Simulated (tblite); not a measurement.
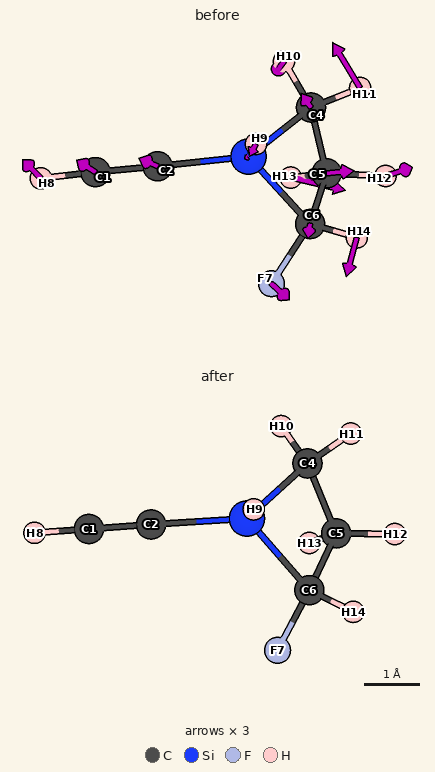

The structure of C5H7FSi before (top) and after (bottom) a relaxation, at one scale. The purple arrows give the displacements, magnified 3 times.

The picture is a ball-and-stick view, seen at a tilt.

Computed with tblite, GFN2-xTB geometry optimisation, gas phase. 

### Describe what moved and what it gained.

The energy falls by 0.658 eV in 68 geometry steps. The largest move after the best rigid fit is that of an H atom, 0.35 Å. Largest moves by element: H 0.35 Å, F 0.22 Å, C 0.20 Å, Si 0.03 Å. Among the contacts that change: C–Si 1.852 → 1.938 Å, C–Si 1.844 → 1.917 Å, C–C 1.477 → 1.543 Å, C–Si 1.798 → 1.844 Å. Among the angles between lasting bonds that change: F–C–H 115.2° → 105.4°, Si–C–F 111.3° → 118.7°, C–C–H 116.3° → 109.0°. The run took 0.61 s on 1 thread of Arm Neoverse N1, with other jobs on the host.
